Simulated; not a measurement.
# Run report: SiN2H8O, molecular dynamics (part 1 of 5)

- system: SiN2H8O
- method: RKS PBE/6-31G*

It belongs to a series of runs on one base structure; here: dynamics from the highest image of the converged band. Figures and captions count atoms from 1; the log counts them from 0 in places.

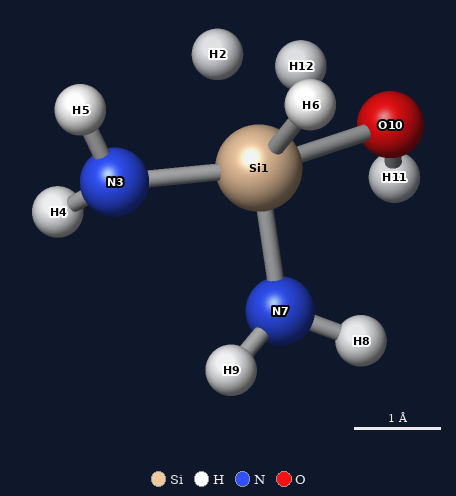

**Figure 1.** The input geometry (ball-and-stick view, seen at a tilt; atoms are numbered from 1 in the order of the input).

### Key numbers

- outcome: finished
- mean temperature over the second half: 1292 K
- trajectory: 194 steps, 97 fs
- ensemble: nve
- temperature in the input: 100.0 K
- time step: 0.5 fs
- potential energy (last step): −13025.0443 eV
- mean-field energy (last step): −13025.0443 eV
- largest force (length of the vector) (last step): 2.450 eV/Å
- hardware: 1 thread of Arm Neoverse V2, 24 GiB of memory available, shared host
- wall time: 8.6 min
- peak memory: 0.12 GiB

### Notes

So short a trajectory is not equilibrated.

### Input file
```yaml
crystal:
  periodic: [false, false, false]
  atoms:
    - { symbol: Si, position_ang: [-0.263514, -0.021293, -0.218568] }
    - { symbol: H, position_ang: [0.186548, 0.295353, 1.507357] }
    - { symbol: "N", position_ang: [1.447458, -0.177301, -0.638153] }
    - { symbol: H, position_ang: [1.94106, -0.980685, -0.238432] }
    - { symbol: H, position_ang: [2.007594, 0.660441, -0.457846] }
    - { symbol: H, position_ang: [-0.577638, 1.340173, -0.746269] }
    - { symbol: "N", position_ang: [-0.780613, -1.556035, -0.855763] }
    - { symbol: H, position_ang: [-1.773465, -1.757685, -0.967774] }
    - { symbol: H, position_ang: [-0.226139, -1.940773, -1.621525] }
    - { symbol: O, position_ang: [-1.886433, 0.029244, 0.90572] }
    - { symbol: H, position_ang: [-2.129232, -0.888616, 1.161259] }
    - { symbol: H, position_ang: [-0.819927, 0.237976, 1.563594] }
basis:
  gaussian: { orbitals: "6-31G*" }
hamiltonian:
  xc: pbe
md:
  timestep: 0.5
  n_steps: 194
  ensemble: nve
  temperature: 100.0
  initial_velocities: maxwell_boltzmann
  seed: 8970
```

Launched with:
```bash
dft run input.yaml --threads 1 --pin off --max-ram 2048MiB --backend cpu --events-out ev --progress --plain --runs-dir out
```

### What the program printed
```
Engine: dft, aarch64-unknown-linux-gnu
Functional definition: PBE
  parameter kappa = 0.804
  parameter beta = 0.06672455060314922
  exchange = pbe_x(kappa = kappa, mu = beta*pi^2/3)
  correlation = pbe_c(beta = beta)
1069 factors; their error is unknown
mean field evaluation 1: about -13006.9167 eV, gradient 9.4e1 eV
mean field evaluation 2: about -12953.5951 eV, gradient 1.7e2 eV
mean field evaluation 4: about -13023.3443 eV, gradient 1.4e1 eV
mean field evaluation 8: about -13023.7200 eV, gradient 1.0e-1 eV
mean field evaluation 16: about -13023.6572 eV, gradient 3.1e-4 eV
mean field -13023.65722316 eV, -478.6105751993 hartree, gradient 1.0e-5 eV, S^2 0.000000; 0 other end points of the search recorded, 0 dependent functions left out
the calculation of the forces begins
reference -13023.65725388 eV, -478.6105763282 hartree; 22, 22 occupied and 58, 58 virtual orbitals, 1069 factors
md step     0: t =     0.00 fs  T =   100.0 K  F+E_penalty+E_count = -13023.65722316 eV  E_kin = 0.129260 eV  conserved = -13023.52796316 eV  (28 SCF iters)
these checks for a lower state are left out or cut short: starts, cluster_reference, orbital_swaps, neighbouring_geometries, increment
1069 factors; their error is unknown
mean field -13023.65535829 eV, -478.6105066664 hartree, gradient 1.2e-5 eV, S^2 0.000000; 0 other end points of the search recorded, 0 dependent functions left out
the calculation of the forces begins
reference -13023.65538899 eV, -478.6105077948 hartree; 22, 22 occupied and 58, 58 virtual orbitals, 1069 factors
md step     1: t =     0.50 fs  T =    98.6 K  F+E_penalty+E_count = -13023.65535829 eV  E_kin = 0.127424 eV  conserved = -13023.52793416 eV  (32 SCF iters)
[... from here on the SCF iterations and repeated set-up lines of each step are left out, up to the last step ...]
md step     2: t =     1.00 fs  T =    94.6 K  F+E_penalty+E_count = -13023.65020006 eV  E_kin = 0.122342 eV  conserved = -13023.52785802 eV  (32 SCF iters)
md step     3: t =     1.50 fs  T =    89.1 K  F+E_penalty+E_count = -13023.64293809 eV  E_kin = 0.115178 eV  conserved = -13023.52775998 eV  (32 SCF iters)
md step     4: t =     2.00 fs  T =    83.1 K  F+E_penalty+E_count = -13023.63510652 eV  E_kin = 0.107435 eV  conserved = -13023.52767111 eV  (31 SCF iters)
md step     5: t =     2.50 fs  T =    77.7 K  F+E_penalty+E_count = -13023.62810326 eV  E_kin = 0.100487 eV  conserved = -13023.52761577 eV  (31 SCF iters)
md step     6: t =     3.00 fs  T =    73.7 K  F+E_penalty+E_count = -13023.62280773 eV  E_kin = 0.095203 eV  conserved = -13023.52760459 eV  (31 SCF iters)
md step     7: t =     3.50 fs  T =    71.0 K  F+E_penalty+E_count = -13023.61942057 eV  E_kin = 0.091791 eV  conserved = -13023.52762983 eV  (31 SCF iters)
md step     8: t =     4.00 fs  T =    69.5 K  F+E_penalty+E_count = -13023.61756487 eV  E_kin = 0.089891 eV  conserved = -13023.52767415 eV  (32 SCF iters)
md step     9: t =     4.50 fs  T =    68.7 K  F+E_penalty+E_count = -13023.61656098 eV  E_kin = 0.088845 eV  conserved = -13023.52771646 eV  (31 SCF iters)
md step    10: t =     5.00 fs  T =    68.1 K  F+E_penalty+E_count = -13023.61575377 eV  E_kin = 0.088013 eV  conserved = -13023.52774070 eV  (31 SCF iters)
md step    11: t =     5.50 fs  T =    67.3 K  F+E_penalty+E_count = -13023.61475937 eV  E_kin = 0.087017 eV  conserved = -13023.52774214 eV  (31 SCF iters)
md step    12: t =     6.00 fs  T =    66.4 K  F+E_penalty+E_count = -13023.61354363 eV  E_kin = 0.085817 eV  conserved = -13023.52772697 eV  (31 SCF iters)
md step    13: t =     6.50 fs  T =    65.5 K  F+E_penalty+E_count = -13023.61232225 eV  E_kin = 0.084612 eV  conserved = -13023.52770976 eV  (31 SCF iters)
md step    14: t =     7.00 fs  T =    64.7 K  F+E_penalty+E_count = -13023.61133676 eV  E_kin = 0.083631 eV  conserved = -13023.52770558 eV  (31 SCF iters)
md step    15: t =     7.50 fs  T =    64.1 K  F+E_penalty+E_count = -13023.61062432 eV  E_kin = 0.082902 eV  conserved = -13023.52772227 eV  (31 SCF iters)
md step    16: t =     8.00 fs  T =    63.6 K  F+E_penalty+E_count = -13023.60990390 eV  E_kin = 0.082149 eV  conserved = -13023.52775500 eV  (31 SCF iters)
md step    17: t =     8.50 fs  T =    62.6 K  F+E_penalty+E_count = -13023.60865548 eV  E_kin = 0.080868 eV  conserved = -13023.52778780 eV  (31 SCF iters)
md step    18: t =     9.00 fs  T =    60.8 K  F+E_penalty+E_count = -13023.60637116 eV  E_kin = 0.078571 eV  conserved = -13023.52780029 eV  (29 SCF iters)
md step    19: t =     9.50 fs  T =    58.1 K  F+E_penalty+E_count = -13023.60286968 eV  E_kin = 0.075092 eV  conserved = -13023.52777806 eV  (31 SCF iters)
md step    20: t =    10.00 fs  T =    54.8 K  F+E_penalty+E_count = -13023.59852052 eV  E_kin = 0.070801 eV  conserved = -13023.52771994 eV  (31 SCF iters)
md step    21: t =    10.50 fs  T =    51.5 K  F+E_penalty+E_count = -13023.59425759 eV  E_kin = 0.066617 eV  conserved = -13023.52764029 eV  (31 SCF iters)
md step    22: t =    11.00 fs  T =    49.3 K  F+E_penalty+E_count = -13023.59134959 eV  E_kin = 0.063785 eV  conserved = -13023.52756454 eV  (31 SCF iters)
md step    23: t =    11.50 fs  T =    49.1 K  F+E_penalty+E_count = -13023.59100320 eV  E_kin = 0.063485 eV  conserved = -13023.52751855 eV  (31 SCF iters)
md step    24: t =    12.00 fs  T =    51.4 K  F+E_penalty+E_count = -13023.59396140 eV  E_kin = 0.066444 eV  conserved = -13023.52751736 eV  (31 SCF iters)
md step    25: t =    12.50 fs  T =    56.3 K  F+E_penalty+E_count = -13023.60026868 eV  E_kin = 0.072710 eV  conserved = -13023.52755885 eV  (31 SCF iters)
md step    26: t =    13.00 fs  T =    63.2 K  F+E_penalty+E_count = -13023.60930398 eV  E_kin = 0.081679 eV  conserved = -13023.52762477 eV  (31 SCF iters)
md step    27: t =    13.50 fs  T =    71.5 K  F+E_penalty+E_count = -13023.62006351 eV  E_kin = 0.092375 eV  conserved = -13023.52768897 eV  (31 SCF iters)
md step    28: t =    14.00 fs  T =    80.3 K  F+E_penalty+E_count = -13023.63157139 eV  E_kin = 0.103844 eV  conserved = -13023.52772731 eV  (30 SCF iters)
md step    29: t =    14.50 fs  T =    89.4 K  F+E_penalty+E_count = -13023.64325881 eV  E_kin = 0.115532 eV  conserved = -13023.52772643 eV  (30 SCF iters)
md step    30: t =    15.00 fs  T =    98.6 K  F+E_penalty+E_count = -13023.65517815 eV  E_kin = 0.127491 eV  conserved = -13023.52768682 eV  (30 SCF iters)
md step    31: t =    15.50 fs  T =   108.6 K  F+E_penalty+E_count = -13023.66799213 eV  E_kin = 0.140370 eV  conserved = -13023.52762250 eV  (29 SCF iters)
md step    32: t =    16.00 fs  T =   120.1 K  F+E_penalty+E_count = -13023.68275271 eV  E_kin = 0.155198 eV  conserved = -13023.52755517 eV  (30 SCF iters)
md step    33: t =    16.50 fs  T =   133.9 K  F+E_penalty+E_count = -13023.70055902 eV  E_kin = 0.173053 eV  conserved = -13023.52750635 eV  (29 SCF iters)
md step    34: t =    17.00 fs  T =   150.7 K  F+E_penalty+E_count = -13023.72222314 eV  E_kin = 0.194734 eV  conserved = -13023.52748886 eV  (29 SCF iters)
md step    35: t =    17.50 fs  T =   170.6 K  F+E_penalty+E_count = -13023.74807198 eV  E_kin = 0.220570 eV  conserved = -13023.52750219 eV  (30 SCF iters)
md step    36: t =    18.00 fs  T =   193.7 K  F+E_penalty+E_count = -13023.77795472 eV  E_kin = 0.250420 eV  conserved = -13023.52753472 eV  (31 SCF iters)
md step    37: t =    18.50 fs  T =   219.6 K  F+E_penalty+E_count = -13023.81142803 eV  E_kin = 0.283859 eV  conserved = -13023.52756912 eV  (29 SCF iters)
md step    38: t =    19.00 fs  T =   247.9 K  F+E_penalty+E_count = -13023.84801795 eV  E_kin = 0.320424 eV  conserved = -13023.52759359 eV  (30 SCF iters)
md step    39: t =    19.50 fs  T =   278.4 K  F+E_penalty+E_count = -13023.88741273 eV  E_kin = 0.359807 eV  conserved = -13023.52760567 eV  (30 SCF iters)
md step    40: t =    20.00 fs  T =   310.9 K  F+E_penalty+E_count = -13023.92949794 eV  E_kin = 0.401883 eV  conserved = -13023.52761456 eV  (30 SCF iters)
md step    41: t =    20.50 fs  T =   345.5 K  F+E_penalty+E_count = -13023.97421705 eV  E_kin = 0.446582 eV  conserved = -13023.52763522 eV  (30 SCF iters)
md step    42: t =    21.00 fs  T =   381.9 K  F+E_penalty+E_count = -13024.02134371 eV  E_kin = 0.493665 eV  conserved = -13023.52767830 eV  (30 SCF iters)
md step    43: t =    21.50 fs  T =   419.7 K  F+E_penalty+E_count = -13024.07030754 eV  E_kin = 0.542563 eV  conserved = -13023.52774410 eV  (31 SCF iters)
md step    44: t =    22.00 fs  T =   458.3 K  F+E_penalty+E_count = -13024.12018420 eV  E_kin = 0.592364 eV  conserved = -13023.52782025 eV  (31 SCF iters)
md step    45: t =    22.50 fs  T =   496.7 K  F+E_penalty+E_count = -13024.16987789 eV  E_kin = 0.641990 eV  conserved = -13023.52788760 eV  (30 SCF iters)
md step    46: t =    23.00 fs  T =   534.2 K  F+E_penalty+E_count = -13024.21841423 eV  E_kin = 0.690486 eV  conserved = -13023.52792848 eV  (30 SCF iters)
md step    47: t =    23.50 fs  T =   570.4 K  F+E_penalty+E_count = -13024.26521220 eV  E_kin = 0.737278 eV  conserved = -13023.52793406 eV  (29 SCF iters)
md step    48: t =    24.00 fs  T =   605.2 K  F+E_penalty+E_count = -13024.31022547 eV  E_kin = 0.782319 eV  conserved = -13023.52790632 eV  (30 SCF iters)
md step    49: t =    24.50 fs  T =   639.1 K  F+E_penalty+E_count = -13024.35391620 eV  E_kin = 0.826060 eV  conserved = -13023.52785638 eV  (30 SCF iters)
md step    50: t =    25.00 fs  T =   672.5 K  F+E_penalty+E_count = -13024.39708404 eV  E_kin = 0.869283 eV  conserved = -13023.52780127 eV  (30 SCF iters)
md step    51: t =    25.50 fs  T =   706.2 K  F+E_penalty+E_count = -13024.44060092 eV  E_kin = 0.912841 eV  conserved = -13023.52775975 eV  (31 SCF iters)
md step    52: t =    26.00 fs  T =   740.7 K  F+E_penalty+E_count = -13024.48511367 eV  E_kin = 0.957365 eV  conserved = -13023.52774867 eV  (30 SCF iters)
md step    53: t =    26.50 fs  T =   776.0 K  F+E_penalty+E_count = -13024.53078550 eV  E_kin = 1.003009 eV  conserved = -13023.52777674 eV  (31 SCF iters)
md step    54: t =    27.00 fs  T =   811.8 K  F+E_penalty+E_count = -13024.57716435 eV  E_kin = 1.049324 eV  conserved = -13023.52784016 eV  (30 SCF iters)
md step    55: t =    27.50 fs  T =   847.4 K  F+E_penalty+E_count = -13024.62324351 eV  E_kin = 1.095320 eV  conserved = -13023.52792316 eV  (29 SCF iters)
md step    56: t =    28.00 fs  T =   881.7 K  F+E_penalty+E_count = -13024.66771260 eV  E_kin = 1.139710 eV  conserved = -13023.52800272 eV  (30 SCF iters)
md step    57: t =    28.50 fs  T =   913.9 K  F+E_penalty+E_count = -13024.70931823 eV  E_kin = 1.181261 eV  conserved = -13023.52805749 eV  (30 SCF iters)
md step    58: t =    29.00 fs  T =   943.2 K  F+E_penalty+E_count = -13024.74719620 eV  E_kin = 1.219120 eV  conserved = -13023.52807644 eV  (28 SCF iters)
md step    59: t =    29.50 fs  T =   969.3 K  F+E_penalty+E_count = -13024.78104263 eV  E_kin = 1.252979 eV  conserved = -13023.52806350 eV  (30 SCF iters)
md step    60: t =    30.00 fs  T =   992.6 K  F+E_penalty+E_count = -13024.81105617 eV  E_kin = 1.283021 eV  conserved = -13023.52803494 eV  (30 SCF iters)
md step    61: t =    30.50 fs  T =  1013.2 K  F+E_penalty+E_count = -13024.83768768 eV  E_kin = 1.309677 eV  conserved = -13023.52801117 eV  (30 SCF iters)
md step    62: t =    31.00 fs  T =  1031.5 K  F+E_penalty+E_count = -13024.86132368 eV  E_kin = 1.333317 eV  conserved = -13023.52800653 eV  (29 SCF iters)
md step    63: t =    31.50 fs  T =  1047.5 K  F+E_penalty+E_count = -13024.88206509 eV  E_kin = 1.354044 eV  conserved = -13023.52802156 eV  (30 SCF iters)
md step    64: t =    32.00 fs  T =  1061.2 K  F+E_penalty+E_count = -13024.89971943 eV  E_kin = 1.371678 eV  conserved = -13023.52804107 eV  (30 SCF iters)
md step    65: t =    32.50 fs  T =  1072.2 K  F+E_penalty+E_count = -13024.91402555 eV  E_kin = 1.385982 eV  conserved = -13023.52804382 eV  (31 SCF iters)
md step    66: t =    33.00 fs  T =  1080.8 K  F+E_penalty+E_count = -13024.92499146 eV  E_kin = 1.396980 eV  conserved = -13023.52801151 eV  (31 SCF iters)
md step    67: t =    33.50 fs  T =  1087.1 K  F+E_penalty+E_count = -13024.93316888 eV  E_kin = 1.405227 eV  conserved = -13023.52794172 eV  (31 SCF iters)
md step    68: t =    34.00 fs  T =  1092.2 K  F+E_penalty+E_count = -13024.93969193 eV  E_kin = 1.411842 eV  conserved = -13023.52785010 eV  (31 SCF iters)
md step    69: t =    34.50 fs  T =  1097.2 K  F+E_penalty+E_count = -13024.94603039 eV  E_kin = 1.418266 eV  conserved = -13023.52776459 eV  (32 SCF iters)
md step    70: t =    35.00 fs  T =  1103.1 K  F+E_penalty+E_count = -13024.95354418 eV  E_kin = 1.425829 eV  conserved = -13023.52771551 eV  (31 SCF iters)
md step    71: t =    35.50 fs  T =  1110.4 K  F+E_penalty+E_count = -13024.96301871 eV  E_kin = 1.435299 eV  conserved = -13023.52771956 eV  (30 SCF iters)
md step    72: t =    36.00 fs  T =  1119.2 K  F+E_penalty+E_count = -13024.97439946 eV  E_kin = 1.446627 eV  conserved = -13023.52777208 eV  (30 SCF iters)
md step    73: t =    36.50 fs  T =  1128.7 K  F+E_penalty+E_count = -13024.98686336 eV  E_kin = 1.459016 eV  conserved = -13023.52784733 eV  (30 SCF iters)
md step    74: t =    37.00 fs  T =  1138.3 K  F+E_penalty+E_count = -13024.99922804 eV  E_kin = 1.471321 eV  conserved = -13023.52790707 eV  (29 SCF iters)
md step    75: t =    37.50 fs  T =  1147.0 K  F+E_penalty+E_count = -13025.01054706 eV  E_kin = 1.482629 eV  conserved = -13023.52791810 eV  (30 SCF iters)
md step    76: t =    38.00 fs  T =  1154.8 K  F+E_penalty+E_count = -13025.02062696 eV  E_kin = 1.492759 eV  conserved = -13023.52786821 eV  (29 SCF iters)
md step    77: t =    38.50 fs  T =  1162.3 K  F+E_penalty+E_count = -13025.03021826 eV  E_kin = 1.502445 eV  conserved = -13023.52777294 eV  (27 SCF iters)
md step    78: t =    39.00 fs  T =  1170.6 K  F+E_penalty+E_count = -13025.04077584 eV  E_kin = 1.513107 eV  conserved = -13023.52766857 eV  (30 SCF iters)
md step    79: t =    39.50 fs  T =  1180.8 K  F+E_penalty+E_count = -13025.05390114 eV  E_kin = 1.526307 eV  conserved = -13023.52759424 eV  (29 SCF iters)
md step    80: t =    40.00 fs  T =  1193.9 K  F+E_penalty+E_count = -13025.07074468 eV  E_kin = 1.543172 eV  conserved = -13023.52757232 eV  (30 SCF iters)
md step    81: t =    40.50 fs  T =  1210.0 K  F+E_penalty+E_count = -13025.09165843 eV  E_kin = 1.564058 eV  conserved = -13023.52760045 eV  (30 SCF iters)
md step    82: t =    41.00 fs  T =  1229.0 K  F+E_penalty+E_count = -13025.11622436 eV  E_kin = 1.588567 eV  conserved = -13023.52765737 eV  (30 SCF iters)
md step    83: t =    41.50 fs  T =  1250.1 K  F+E_penalty+E_count = -13025.14357423 eV  E_kin = 1.615858 eV  conserved = -13023.52771672 eV  (29 SCF iters)
md step    84: t =    42.00 fs  T =  1272.7 K  F+E_penalty+E_count = -13025.17279166 eV  E_kin = 1.645031 eV  conserved = -13023.52776024 eV  (30 SCF iters)
md step    85: t =    42.50 fs  T =  1296.2 K  F+E_penalty+E_count = -13025.20320004 eV  E_kin = 1.675417 eV  conserved = -13023.52778306 eV  (31 SCF iters)
md step    86: t =    43.00 fs  T =  1320.3 K  F+E_penalty+E_count = -13025.23444338 eV  E_kin = 1.706652 eV  conserved = -13023.52779161 eV  (30 SCF iters)
md step    87: t =    43.50 fs  T =  1345.0 K  F+E_penalty+E_count = -13025.26638039 eV  E_kin = 1.738581 eV  conserved = -13023.52779963 eV  (30 SCF iters)
md step    88: t =    44.00 fs  T =  1370.1 K  F+E_penalty+E_count = -13025.29887393 eV  E_kin = 1.771053 eV  conserved = -13023.52782065 eV  (29 SCF iters)
md step    89: t =    44.50 fs  T =  1395.4 K  F+E_penalty+E_count = -13025.33158427 eV  E_kin = 1.803723 eV  conserved = -13023.52786095 eV  (30 SCF iters)
md step    90: t =    45.00 fs  T =  1420.3 K  F+E_penalty+E_count = -13025.36386095 eV  E_kin = 1.835942 eV  conserved = -13023.52791910 eV  (31 SCF iters)
md step    91: t =    45.50 fs  T =  1444.2 K  F+E_penalty+E_count = -13025.39477089 eV  E_kin = 1.866786 eV  conserved = -13023.52798475 eV  (29 SCF iters)
md step    92: t =    46.00 fs  T =  1466.2 K  F+E_penalty+E_count = -13025.42326331 eV  E_kin = 1.895221 eV  conserved = -13023.52804205 eV  (31 SCF iters)
md step    93: t =    46.50 fs  T =  1485.6 K  F+E_penalty+E_count = -13025.44842309 eV  E_kin = 1.920350 eV  conserved = -13023.52807358 eV  (32 SCF iters)
md step    94: t =    47.00 fs  T =  1502.1 K  F+E_penalty+E_count = -13025.46974374 eV  E_kin = 1.941678 eV  conserved = -13023.52806614 eV  (31 SCF iters)
md step    95: t =    47.50 fs  T =  1515.8 K  F+E_penalty+E_count = -13025.48733172 eV  E_kin = 1.959315 eV  conserved = -13023.52801628 eV  (27 SCF iters)
md step    96: t =    48.00 fs  T =  1527.2 K  F+E_penalty+E_count = -13025.50195165 eV  E_kin = 1.974016 eV  conserved = -13023.52793562 eV  (30 SCF iters)
md step    97: t =    48.50 fs  T =  1537.2 K  F+E_penalty+E_count = -13025.51484472 eV  E_kin = 1.986996 eV  conserved = -13023.52784908 eV  (30 SCF iters)
md step    98: t =    49.00 fs  T =  1546.9 K  F+E_penalty+E_count = -13025.52734661 eV  E_kin = 1.999561 eV  conserved = -13023.52778573 eV  (30 SCF iters)
md step    99: t =    49.50 fs  T =  1557.1 K  F+E_penalty+E_count = -13025.54043972 eV  E_kin = 2.012673 eV  conserved = -13023.52776708 eV  (30 SCF iters)
md step   100: t =    50.00 fs  T =  1567.9 K  F+E_penalty+E_count = -13025.55442363 eV  E_kin = 2.026626 eV  conserved = -13023.52779740 eV  (30 SCF iters)
md step   101: t =    50.50 fs  T =  1579.0 K  F+E_penalty+E_count = -13025.56884643 eV  E_kin = 2.040984 eV  conserved = -13023.52786208 eV  (30 SCF iters)
md step   102: t =    51.00 fs  T =  1589.7 K  F+E_penalty+E_count = -13025.58272208 eV  E_kin = 2.054786 eV  conserved = -13023.52793583 eV  (30 SCF iters)
md step   103: t =    51.50 fs  T =  1599.1 K  F+E_penalty+E_count = -13025.59492864 eV  E_kin = 2.066937 eV  conserved = -13023.52799129 eV  (30 SCF iters)
md step   104: t =    52.00 fs  T =  1606.5 K  F+E_penalty+E_count = -13025.60462793 eV  E_kin = 2.076618 eV  conserved = -13023.52801018 eV  (30 SCF iters)
md step   105: t =    52.50 fs  T =  1611.9 K  F+E_penalty+E_count = -13025.61154923 eV  E_kin = 2.083560 eV  conserved = -13023.52798961 eV  (30 SCF iters)
md step   106: t =    53.00 fs  T =  1615.4 K  F+E_penalty+E_count = -13025.61603736 eV  E_kin = 2.088094 eV  conserved = -13023.52794311 eV  (29 SCF iters)
```
